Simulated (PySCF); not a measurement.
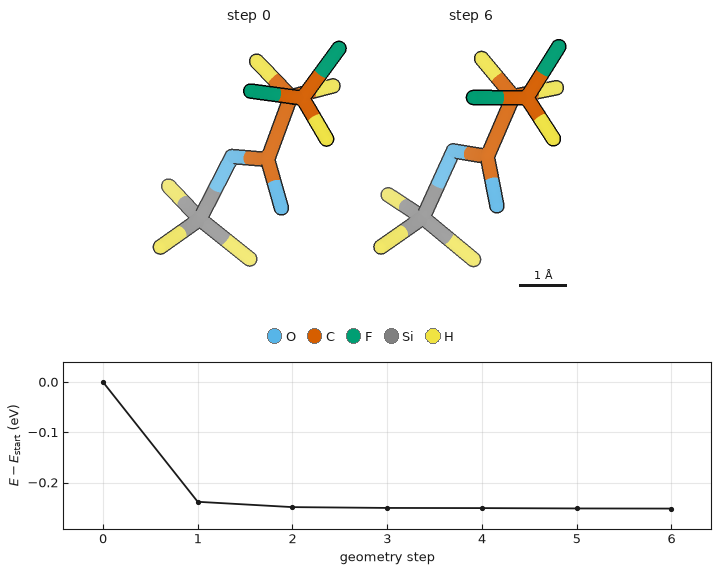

First and last geometry of a relaxation of C3H6F2O2Si, with the history of the run. The picture is a stick view, seen from a free direction.

The start comes from GFN2-xTB. Its atoms were then displaced at random by about 0.01 Å.

These are results of PBE0-D3(BJ)/def2-SVP geometry optimisation, gas phase in PySCF, not measurements. 

Read the history and describe the run.

Answer. It converged. After 6 geometry steps the energy has fallen by 0.252 eV. An H atom moves most after the best rigid fit: 0.23 Å. Largest moves by element: H 0.23 Å, O 0.15 Å, F 0.14 Å, C 0.08 Å, Si 0.04 Å. Some distances before and after: H–Si 1.435 → 1.485 Å, O–Si 1.683 → 1.726 Å, C–F 1.388 → 1.352 Å, C–C 1.478 → 1.508 Å. Bond angles that change, for instance: O–Si–H 95.6° → 102.6°, C–O–Si 122.8° → 116.8°, H–Si–H 115.2° → 110.8°. Cost: 2.8 min on 1 thread of Intel(R) Xeon(R) Processor @ 2.50GHz, with other jobs on the host.
